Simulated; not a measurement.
# TlAgBr3: a trial structure relaxed, part 4 of 4

Where does this trial cell of TlAgBr3 go when cell and atoms are let free?

DFT PBE, scalar-relativistic, plane waves, PAW. Earlier steps stand in the parts before.

## Step 6: Final relaxation

The end of the coarse run is made exact in the group found at a tolerance of 0.06 Å and reduced to its primitive cell.

The input, input.yaml:

```yaml
crystal:
  lattice:
    - [7.5964273235, 0.0, 0.0]
    - [0.0, 7.5964273235, 0.0]
    - [0.0, 0.0, 5.3991986615]
  atoms:
    - { symbol: Tl, position: [0.5, 0.0, 0.0] }
    - { symbol: Tl, position: [0.0, 0.5, 0.0] }
    - { symbol: Ag, position: [0.0, 0.0, 0.5] }
    - { symbol: Ag, position: [0.5, 0.5, 0.5] }
    - { symbol: Br, position: [0.2976974055, 0.2023025945, 0.5] }
    - { symbol: Br, position: [0.2023025945, 0.7023025945, 0.5] }
    - { symbol: Br, position: [0.0, 0.0, 0.0] }
    - { symbol: Br, position: [0.7023025945, 0.7976974055, 0.5] }
    - { symbol: Br, position: [0.7976974055, 0.2976974055, 0.5] }
    - { symbol: Br, position: [0.5, 0.5, 0.0] }
basis:
  ecutwfc: 420
kpoints:
  mp_grid: { grid: [6, 6, 8] }
hamiltonian:
  xc: pbe
scf:
  occupations: { method: gaussian, width: 0.1 }
output:
  forces: true
  stress: true
  eigenvalues: true
  write_density: true
  write_potential: true
  elf: true
  volumetric_format: npy
relax:
  adjacent_minimum: "off"
  f_tol: 0.01
  max_steps: 80
  cell: { stress_tol: 0.05 }
```

The run is started by

```sh
dft run input.yaml --threads 1 --pin off --max-ram 2560MiB --backend cpu --events-out ev --progress --plain --runs-dir out
```

What it wrote:

```text
Warning: RAYON_NUM_THREADS=1 ignored (pool sized by the plan → 1); use --threads N
Engine: dft, aarch64-unknown-linux-gnu
Pseudopotentials: kind: paw
Pseudopotential: Tl, paw, valence charge 13, recommended cutoff 420 eV (normal), Tl.paw
Pseudopotential: Ag, paw, valence charge 19, recommended cutoff 420 eV (normal), Ag.paw
Pseudopotential: Br, paw, valence charge 7, recommended cutoff 420 eV (normal), Br.paw
Functional definition: PBE
  parameter kappa = 0.804
  parameter beta = 0.06672455060314922
  exchange = pbe_x(kappa = kappa, mu = beta*pi^2/3)
  correlation = pbe_c(beta = beta)
Crystal: 10 atoms, lattice volume = 311.565 Å³
Basis set: ecut = 420 eV, 6043 PW (Γ), exchange–correlation on 108×108×80 points (8 copies of the dense FFT grid, shifted against one another)
Bands: 64, of which v1, the nominal top of the filled ones, is band 53 counted from 1 (52 counted from 0)
Symmetry: 16 space group operations
Space group: P4/mbm (ITA 127), of the structure as read, at distance tolerance 6.8e-5 Å
k-points: 50 of 288
Non-local potential: Tl, projectors of the file, l = 0: 2, l = 1: 2, l = 2: 2, l = 3: 1
Non-local potential: Ag, projectors of the file, l = 0: 3, l = 1: 2, l = 2: 2, l = 3: 1
Non-local potential: Br, projectors of the file, l = 0: 2, l = 1: 2, l = 2: 2
PAW form: soft (Blöchl's): semilocal exchange-correlation on the pseudo side does not see the compensation charge
PAW one-centre angular grid: Tl, 590 points (default); XC on 64 Gauss nodes
PAW one-centre angular grid: Ag, 590 points (default); XC on 64 Gauss nodes
PAW one-centre angular grid: Br, 110 points (default); XC on 64 Gauss nodes
Initial density: superposition of atomic densities (neutral atoms: chi_scale 0, normalization atom), corrected by the library's trained network
Initial wavefunctions: pseudopotential atomic-orbital guess
Functional: x = pbe(κ = 0.804, μ = 0.2195149727645171), c = pbe(β = 0.06672455060314922)
SCF iter   1: F=—  HF=-54773.494557 eV  |F-HF|=—  |Δ(HF+E_count)|=         —  Δρ=1.78e-3  dr2=9.34e-3  ethr=1.77e-3  ⟨swp⟩=6.4  Hψ=12573  notcnv=0  defer=107
preconditioner: auto → LDOS  [metal: Δε(μ)=0.020 eV  Ē_g=10.330 eV  σ=0.100 eV  W_gap=0.11  n_scr=62 (ndim 8)  ℏωp=20.0 eV  f_vac=0.028  D(μ)=4.29/eV (n_scr^D=18)  β→1.0]
SCF iter   2: F=—  HF=-54773.500724 eV  |F-HF|=—  |Δ(HF+E_count)|=   6.17e-3  Δρ=6.86e-4  dr2=1.40e-3  ethr=8.81e-6  ⟨swp⟩=3.3  Hψ=7814  notcnv=0  defer=112
SCF iter   3: F=—  HF=-54773.500163 eV  |F-HF|=—  |Δ(HF+E_count)|=   5.62e-4  Δρ=1.79e-4  dr2=1.33e-4  ethr=1.32e-6  ⟨swp⟩=2.1  Hψ=5320  notcnv=0  defer=112
SCF iter   4: F=—  HF=-54773.500145 eV  |F-HF|=—  |Δ(HF+E_count)|=   1.79e-5  Δρ=1.08e-4  dr2=4.43e-5  ethr=1.25e-7  ⟨swp⟩=2.0  Hψ=5002  notcnv=0  defer=112
SCF iter   5: F=—  HF=-54773.500177 eV  |F-HF|=—  |Δ(HF+E_count)|=   3.24e-5  Δρ=2.25e-5  dr2=2.56e-6  ethr=4.18e-8  ⟨swp⟩=2.0  Hψ=4832  notcnv=0  defer=112
SCF iter   6: F=—  HF=-54773.500177 eV  |F-HF|=—  |Δ(HF+E_count)|=   7.01e-7  Δρ=6.26e-6  dr2=1.43e-7  ethr=2.41e-9  ⟨swp⟩=2.0  Hψ=4875  notcnv=0  defer=112
SCF iter   7: F=-54773.500177 eV  HF=-54773.500177 eV  |F-HF|=2.49e-8  |Δ(HF+E_count)|=   2.25e-8  Δρ=3.26e-6  dr2=3.21e-8  ethr=9.43e-11  ⟨swp⟩=18.1  Hψ=26617  notcnv=0
SCF 1 converged in 7 iterations: F = -54773.500177 eV  dr2 = 3.21e-8
relax step   1: F+E_penalty+E_count = -54773.50017656 eV  Δ(F+E_penalty+E_count) = +0.000e0 eV  max|allowed force component| = 3.387e-2 eV/Å  Δτ_max = 0.0000 Å  P = -0.074 GPa  Ω = 311.565 Å³  (7 SCF iters, dr2 threshold 1.00e-7 eV, accepted)
Crystal: 10 atoms, lattice volume = 310.982 Å³
Initial density: handed on by an earlier stage of this run
Initial wavefunctions: those handed on with the density
iter 1 solved again at ethr=6.28e-7 eV; its pass at ethr=3.10e-3 eV (dr2=6.66e-4 eV) is discarded
SCF iter   1: F=—  HF=-54773.510260 eV  |F-HF|=—  |Δ(HF+E_count)|=         —  Δρ=5.64e-4  dr2=6.21e-4  ethr=6.28e-7  ⟨swp⟩=2.6  Hψ=15629  notcnv=0
preconditioner: auto → LDOS  [metal: Δε(μ)=0.015 eV  Ē_g=10.330 eV  σ=0.100 eV  W_gap=0.09  n_scr=62 (ndim 8)  ℏωp=20.0 eV  f_vac=0.025  D(μ)=4.21/eV (n_scr^D=18)  β→1.0]
SCF iter   2: F=—  HF=-54773.510132 eV  |F-HF|=—  |Δ(HF+E_count)|=   1.28e-4  Δρ=1.81e-4  dr2=1.06e-4  ethr=5.86e-7  ⟨swp⟩=2.0  Hψ=5555  notcnv=0
SCF iter   3: F=—  HF=-54773.510141 eV  |F-HF|=—  |Δ(HF+E_count)|=   8.84e-6  Δρ=4.94e-5  dr2=1.18e-5  ethr=1.00e-7  ⟨swp⟩=2.0  Hψ=5457  notcnv=0
SCF iter   4: F=—  HF=-54773.510138 eV  |F-HF|=—  |Δ(HF+E_count)|=   3.28e-6  Δρ=2.05e-5  dr2=1.62e-6  ethr=1.12e-8  ⟨swp⟩=2.0  Hψ=5368  notcnv=0
SCF iter   5: F=-54773.510137 eV  HF=-54773.510137 eV  |F-HF|=1.26e-7  |Δ(HF+E_count)|=   3.48e-7  Δρ=5.34e-6  dr2=1.55e-7  ethr=5.51e-10  ⟨swp⟩=14.1  Hψ=26277  notcnv=0
SCF 2 converged in 5 iterations: F = -54773.510137 eV  dr2 = 1.55e-7
relax step   2: F+E_penalty+E_count = -54773.51013709 eV  Δ(F+E_penalty+E_count) = -9.961e-3 eV  max|allowed force component| = 2.015e-2 eV/Å  Δτ_max = 0.0141 Å  P = -0.039 GPa  Ω = 310.982 Å³  energy of the carried Pulay correction = +8.027e-5 eV  (5 SCF iters, dr2 threshold 5.85e-7 eV, accepted)
Crystal: 10 atoms, lattice volume = 310.737 Å³
Basis set: ecut = 420 eV, 6107 PW (Γ), exchange–correlation on 108×108×80 points (8 copies of the dense FFT grid, shifted against one another)
iter 1 solved again at ethr=1.63e-6 eV; its pass at ethr=3.10e-3 eV (dr2=1.73e-3 eV) is discarded
SCF iter   1: F=—  HF=-54773.518354 eV  |F-HF|=—  |Δ(HF+E_count)|=         —  Δρ=9.17e-4  dr2=1.74e-3  ethr=1.63e-6  ⟨swp⟩=3.0  Hψ=16664  notcnv=0
preconditioner: auto → LDOS  [metal: Δε(μ)=0.011 eV  Ē_g=10.349 eV  σ=0.100 eV  W_gap=0.06  n_scr=62 (ndim 8)  ℏωp=20.0 eV  f_vac=0.024  D(μ)=3.71/eV (n_scr^D=18)  β→1.0]
SCF iter   2: F=—  HF=-54773.517968 eV  |F-HF|=—  |Δ(HF+E_count)|=   3.86e-4  Δρ=2.82e-4  dr2=1.73e-4  ethr=1.63e-6  ⟨swp⟩=2.0  Hψ=5530  notcnv=0
SCF iter   3: F=—  HF=-54773.517955 eV  |F-HF|=—  |Δ(HF+E_count)|=   1.30e-5  Δρ=7.21e-5  dr2=2.01e-5  ethr=1.63e-7  ⟨swp⟩=2.0  Hψ=5854  notcnv=0
SCF iter   4: F=—  HF=-54773.517950 eV  |F-HF|=—  |Δ(HF+E_count)|=   4.96e-6  Δρ=3.22e-5  dr2=3.63e-6  ethr=1.90e-8  ⟨swp⟩=2.0  Hψ=5277  notcnv=0
SCF iter   5: F=-54773.517949 eV  HF=-54773.517949 eV  |F-HF|=1.03e-7  |Δ(HF+E_count)|=   1.25e-6  Δρ=4.75e-6  dr2=1.25e-7  ethr=2.68e-10  ⟨swp⟩=12.2  Hψ=27895  notcnv=0
SCF 3 converged in 5 iterations: F = -54773.517949 eV  dr2 = 1.25e-7
relax step   3: F+E_penalty+E_count = -54773.51794899 eV  Δ(F+E_penalty+E_count) = -7.812e-3 eV  max|allowed force component| = 3.520e-4 eV/Å  Δτ_max = 0.0122 Å  P = -0.036 GPa  Ω = 310.737 Å³  energy of the carried Pulay correction = +1.141e-4 eV  (5 SCF iters, dr2 threshold 2.84e-7 eV, accepted)
Initial wavefunctions: pseudopotential atomic-orbital guess (no wavefunctions were taken with the density)
iter 1 solved again at ethr=4.40e-7 eV; its pass at ethr=3.10e-3 eV (dr2=4.66e-4 eV) is discarded
SCF iter   1: F=—  HF=-54773.517743 eV  |F-HF|=—  |Δ(HF+E_count)|=         —  Δρ=2.50e-5  dr2=3.51e-7  ethr=4.40e-7  ⟨swp⟩=4.4  Hψ=23147  notcnv=0
eigensolver tolerance schedule: the retry pair's looser diagonalisation over-reported the residual by 1327.05 of it (diagonalisation noise at 0.23 of the residual, at the tolerance the schedule requests for it); recorded, not acted on — ethr = c·dr2/N_el stays at c = 1.0e-1
preconditioner: auto → LDOS  [metal: Δε(μ)=0.008 eV  Ē_g=10.341 eV  σ=0.100 eV  W_gap=0.04  n_scr=62 (ndim 8)  ℏωp=20.0 eV  f_vac=0.024  D(μ)=3.82/eV (n_scr^D=18)  β→1.0]
SCF iter   2: F=—  HF=-54773.517788 eV  |F-HF|=—  |Δ(HF+E_count)|=   4.41e-5  Δρ=5.77e-6  dr2=7.13e-8  ethr=3.31e-10  ⟨swp⟩=3.0  Hψ=7212  notcnv=0
SCF iter   3: F=—  HF=-54773.517788 eV  |F-HF|=—  |Δ(HF+E_count)|=   2.00e-8  Δρ=1.68e-6  dr2=1.12e-8  ethr=6.73e-11  ⟨swp⟩=2.1  Hψ=5813  notcnv=0
SCF iter   4: F=—  HF=-54773.517788 eV  |F-HF|=—  |Δ(HF+E_count)|=  8.44e-10  Δρ=9.71e-7  dr2=3.61e-9  ethr=1.06e-11  ⟨swp⟩=2.0  Hψ=5128  notcnv=0
SCF iter   5: F=—  HF=-54773.517788 eV  |F-HF|=—  |Δ(HF+E_count)|=  6.69e-10  Δρ=4.36e-7  dr2=7.47e-10  ethr=3.41e-12  ⟨swp⟩=2.0  Hψ=4595  notcnv=0
SCF iter   6: F=-54773.517788 eV  HF=-54773.517788 eV  |F-HF|=4.37e-11  |Δ(HF+E_count)|=  7.28e-11  Δρ=1.00e-7  dr2=5.73e-11  ethr=1.00e-12  ⟨swp⟩=9.1  Hψ=20170  notcnv=0
SCF 4 converged in 6 iterations: F = -54773.517788 eV  dr2 = 5.73e-11
relax step   4: F+E_penalty+E_count = -54773.51778760 eV  Δ(F+E_penalty+E_count) = +1.614e-4 eV  max|allowed force component| = 3.365e-4 eV/Å  Δτ_max = 0.0000 Å  P = -0.036 GPa  Ω = 310.737 Å³  stress off target by 4.74e-2 GPa  SCF on the basis re-selected at this cell (its energy is not comparable with the rows above)  (6 SCF iters)
basis re-selected at this cell: Δ(F+E_penalty+E_count) = +1.614e-4 eV, ΔP = -0.000 GPa vs the last step (what re-selecting the basis moved, of the pressure what is left beyond the Pulay correction that the steps carried, after the strain that the cell walked since its last selection, with what the two solves' SCF thresholds leave and, on support functions, any second-order correction that the steps lacked; it is no measure of the basis error at this ecutwfc). This SCF's stress stands 4.74e-2 GPa from its target on what of the cell is left free (relax.cell.stress_tol is 5.00e-2 GPa) and its largest allowed force component is 3.36e-4 eV/Å (relax.f_tol is 1.00e-2 eV/Å): within both
SCF converged after 6 iterations
Free energy (F): -54773.517788 eV
Harris-Foulkes:  -54773.517788 eV  (|F-HF|=4.37e-11)
Internal energy: -54773.498705 eV  (E = F + TS)
E sigma→0 (E₀):  -54773.508246 eV
Entropy (-TS):   -0.019082 eV (-1.908 meV/atom)
Fermi energy:    4.357014 eV
--- Per-component energies (eV) ---
  E_band       = -1066.946694
  E_kinetic    = 2507.954823
  E_local      = -11440.959837  (includes V_loc(G=0)·N_el)
  E_nonlocal   = 1220.159067
  E_hartree    = 4721.939217
  E_xc         = -2411.888843
  E_vxc        = -1366.283425  (∫ρ·V_xc dr)
  E_paw        = -41608.838967  (= ΣΔE_a)
  E_vpaw       = -1431.696983  (= ΣTr[D̂ρ^β])
  E_aug_tail   = 0.000684  (compensation charges beyond the density's cutoff)
  E_ewald      = -7761.864848
  E_smearing   = -0.019082  (= −TS)
  E_closure    = 0.000000  (closes the sum)
  Σ components = -54773.517788   (vs F -54773.517788, Δ=0.00e0)
--- Forces (eV/Å), atoms counted from 1 ---
  atom   1  Tl    -0.00000000     0.00000000     0.00000000
  atom   2  Tl     0.00000000    -0.00000000     0.00000000
  atom   3  Ag     0.00000000     0.00000000     0.00000000
  atom   4  Ag    -0.00000000     0.00000000     0.00000000
  atom   5  Br    -0.00033648     0.00033648     0.00000000
  atom   6  Br     0.00033648     0.00033648     0.00000000
  atom   7  Br     0.00000000     0.00000000     0.00000000
  atom   8  Br     0.00033648    -0.00033648     0.00000000
  atom   9  Br    -0.00033648    -0.00033648     0.00000000
  atom  10  Br    -0.00000000    -0.00000000     0.00000000
  max |Σ_I F_I| component: 2.17e-18 eV/Å
--- Stress (GPa, compression-positive) ---
       -0.047363       0.000000       0.000000
        0.000000      -0.047363       0.000000
        0.000000       0.000000      -0.013078
  P = ⅓ Tr σ = -0.0359 GPa (-0.359 kbar)
--- Band table (eV; the first three rows and the last of 50) ---
  k-point 0: bands = ["-86.7105", "-86.7105", "-50.2027", "-50.2027", "-50.2027", "-50.2027", "-50.1733", "-50.1733", "-9.7965", "-9.3564", "-9.3564", "-9.3127", "-9.2762", "-9.1750", "-5.5854", "-5.5809", "-5.5782", "-5.5782", "-5.5779", "-5.5688", "-5.5631", "-5.5631", "-5.5554", "-5.5485", "-0.4636", "-0.3704", "-0.2730", "0.4201", "0.7941", "0.7941", "0.9975", "0.9992", "1.0219", "1.0219", "1.1405", "1.1412", "1.1412", "1.1687", "1.1718", "1.8546", "1.9093", "2.5554", "2.5554", "2.9659", "3.1895", "3.1895", "3.2339", "3.2339", "3.2477", "3.2588", "3.3737", "3.3737", "3.6094", "5.0808", "6.7708", "8.3968", "8.7237", "8.7237", "9.5377", "9.5377", "9.7444", "10.9642", "11.2336", "11.4991"]
  k-point 1: bands = ["-86.7105", "-86.7105", "-50.2027", "-50.2027", "-50.2027", "-50.2027", "-50.1733", "-50.1733", "-9.7787", "-9.3565", "-9.3565", "-9.3018", "-9.2746", "-9.1840", "-5.5869", "-5.5813", "-5.5780", "-5.5780", "-5.5778", "-5.5686", "-5.5602", "-5.5602", "-5.5543", "-5.5481", "-0.4665", "-0.3701", "-0.2310", "0.2856", "0.6800", "0.7329", "0.7329", "0.9566", "0.9626", "0.9626", "0.9833", "0.9993", "1.1606", "1.2122", "1.2122", "1.7243", "2.5444", "2.5444", "2.8525", "2.9021", "3.0636", "3.1844", "3.1844", "3.2911", "3.2911", "3.2953", "3.4080", "3.4080", "3.8492", "5.0818", "6.9987", "8.5497", "8.8046", "8.8046", "9.4089", "9.4783", "9.4783", "10.9155", "11.3317", "11.3317"]
  k-point 2: bands = ["-86.7105", "-86.7105", "-50.2027", "-50.2027", "-50.2027", "-50.2027", "-50.1733", "-50.1733", "-9.7327", "-9.3567", "-9.3567", "-9.2751", "-9.2707", "-9.2088", "-5.5905", "-5.5822", "-5.5784", "-5.5784", "-5.5776", "-5.5683", "-5.5526", "-5.5526", "-5.5515", "-5.5469", "-0.4793", "-0.3694", "-0.1080", "0.0164", "0.2925", "0.3064", "0.5999", "0.5999", "0.8189", "0.8858", "0.8858", "0.9997", "1.1450", "1.3178", "1.3178", "2.2910", "2.5111", "2.5111", "2.6813", "2.9323", "3.1756", "3.1756", "3.3170", "3.3455", "3.3455", "3.5654", "3.5654", "3.9216", "4.0412", "5.0842", "7.6493", "8.8515", "8.9656", "8.9694", "8.9694", "9.4170", "9.4170", "10.7113", "10.9735", "10.9735"]
  k-point 49: bands = ["-86.7105", "-86.7105", "-50.2027", "-50.2027", "-50.2027", "-50.2027", "-50.1733", "-50.1733", "-9.4468", "-9.4468", "-9.3803", "-9.3803", "-9.2411", "-9.2411", "-5.5907", "-5.5907", "-5.5835", "-5.5835", "-5.5798", "-5.5798", "-5.5490", "-5.5490", "-5.5418", "-5.5418", "-0.4585", "-0.4585", "-0.3747", "-0.3747", "-0.2426", "-0.2426", "0.7691", "0.7691", "0.8363", "0.8363", "1.0446", "1.0446", "1.7535", "1.7535", "1.8015", "1.8015", "2.3539", "2.3539", "2.4599", "2.4599", "3.2830", "3.2830", "3.4032", "3.4032", "3.5313", "3.5313", "3.9178", "3.9178", "5.0603", "5.0603", "7.9830", "7.9830", "8.8239", "8.8239", "8.9321", "8.9321", "10.8175", "10.8175", "11.3852", "11.3852"]
--- Relaxed structure (3 steps of the walk, 3 accepted, 1 SCFs on fresh bases) ---
  F+E_penalty+E_count = -54773.51778760 eV   max|allowed force component| = 3.365e-4 eV/Å   (the final SCF, on the basis selected at the relaxed cell)
  cell:  # Å, volume = 310.7368 Å³
    - [7.522986363772585, 4.316156411733365e-34, 0.0]
    - [4.316156411733365e-34, 7.522986363772585, 0.0]
    - [0.0, 0.0, 5.490502689374478]
  atoms:
    - { symbol: Tl, position: [0.5, 2.2836043867758e-20, 0.0] }
    - { symbol: Tl, position: [6.850813160327373e-20, 0.5, 0.0] }
    - { symbol: Ag, position: [6.850813160327378e-20, 2.2836043867757873e-20, 0.5] }
    - { symbol: Ag, position: [0.5, 0.5, 0.5] }
    - { symbol: Br, position: [0.29524748322345196, 0.20475251677654815, 0.5] }
    - { symbol: Br, position: [0.20475251677654815, 0.7047525167765483, 0.5] }
    - { symbol: Br, position: [6.850813160327367e-20, 2.283604386775795e-20, 0.0] }
    - { symbol: Br, position: [0.7047525167765483, 0.795247483223452, 0.5] }
    - { symbol: Br, position: [0.795247483223452, 0.29524748322345196, 0.5] }
    - { symbol: Br, position: [0.5, 0.5, 0.0] }
```

Run time: 9.5 min. Hardware: 1 thread of Arm Neoverse N1, shared host; peak memory 0.95 GiB.

Relaxation path:

| step | energy from step 1 (eV/cell) | largest force component (eV/Å) | pressure (GPa) | volume (Å³) |
| --- | --- | --- | --- | --- |
| 1 | 0.0000 | 0.0339 | -0.07 | 311.56 |
| 2 | -0.0100 | 0.0201 | -0.04 | 310.98 |
| 3 | -0.0178 | 0.0004 | -0.04 | 310.74 |
| 4 | -0.0176 | 0.0003 | -0.04 | 310.74 |

Step 1 is the start. Step 4 repeats the geometry before it on a plane-wave basis chosen anew for that cell, so its energy need not be comparable with the rows above.

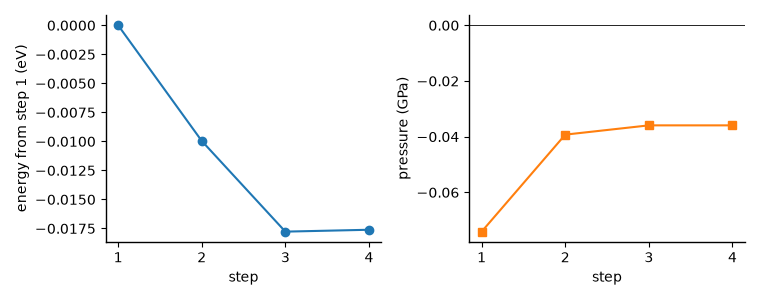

Energy and pressure along the relaxation.

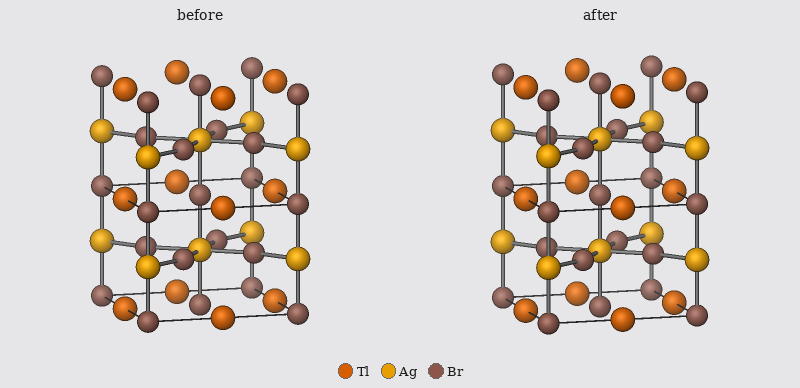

The structure before (left) and after (right) the relaxation, drawn at the same scale.

|  | before | after | change |
| --- | --- | --- | --- |
| a (Å) | 7.596 | 7.523 | -1.0 % |
| b (Å) | 7.596 | 7.523 | -1.0 % |
| c (Å) | 5.399 | 5.491 | +1.7 % |
| volume (Å³/atom) | 31.16 | 31.07 | -0.3 % |
| shortest distance (Å) | 2.700 | 2.703 | +0.1 % |
| space group (0.01 Å) | P4/mbm | P4/mbm | same |

The run keeps the 16 symmetry operations of the start, so it could not have lowered the symmetry.

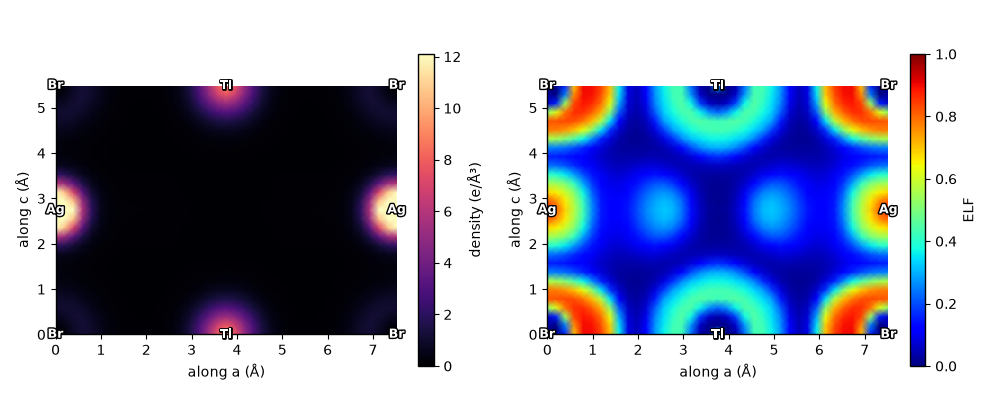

Density (left) and ELF (right) in a lattice plane of the grid's cell (edges 7.52 and 5.49 Å, at 0.000 of the third edge), which holds Tl and Ag and Br. Only atoms in the plane are labelled; the density scale stops at 12.10 e/Å³. Both are smooth fields of the valence electrons: close to the nuclei they are not physical.

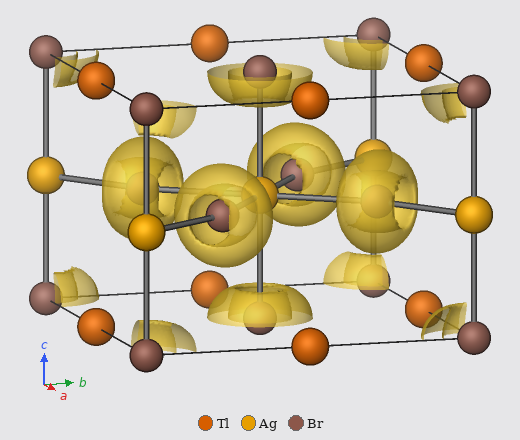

Surface of ELF = 0.85, drawn in one cell.

Outside the cores ELF peaks at 0.91 beside Br, off the lines to its neighbours, 0.9 Å from Br.

## Step 7: What came out

This closing draws on all 4 parts.

| quantity | value |
| --- | --- |
| symmetry at the end (tolerance 0.05 Å) | space group P4/mbm (No. 127) |
| conventional cell | a = 7.523 Å, b = 7.523 Å, c = 5.491 Å, α = 90.00°, β = 90.00°, γ = 90.00° |
| volume | 31.07 Å³/atom |
| energy over the elements | -0.50 eV/atom |
| gap on the mesh | none (metal) |

What this shows: The symmetry goes from space group P4bm (No. 100) to space group P4/mbm (No. 127), at nearly the size of the first guess. It lies below the elements, which doesn't yet make it stable: competing phases were not computed in this session. No finished test with a distortion of lower symmetry is shown, so the end may be a saddle point. Spin-orbit coupling is left out for Tl. Other magnetic orders were not searched.
